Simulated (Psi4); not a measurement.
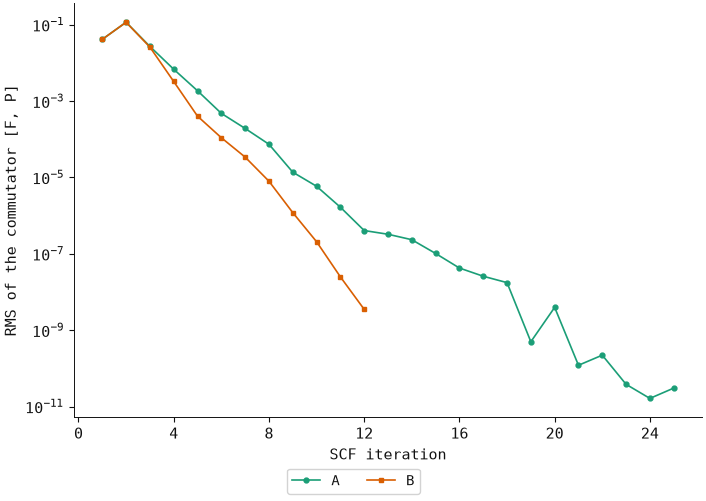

Two SCF runs that differ in one setting.
System: [GaFH3]- (SMILES [H][Ga-]([H])([H])[F]) (charge −1).
Method: RHF LCCSD, 6-311G** in Psi4.

A: damping_percentage set to 20
B: usual settings

How did each SCF end?

Run B converged in 12 iterations. Run A converged in 25 iterations. Damping keeps part of the old density at each step, which slows an SCF that didn't need it. Both end at the same energy within 1 meV.

Timing: of two timed runs behind this (inputs of 5 atoms), the shorter needed 9.3 s of wall time and the longer 9.9 s, on one thread of Intel Xeon 6975P-C (Granite Rapids). The hosts were shared with other jobs.
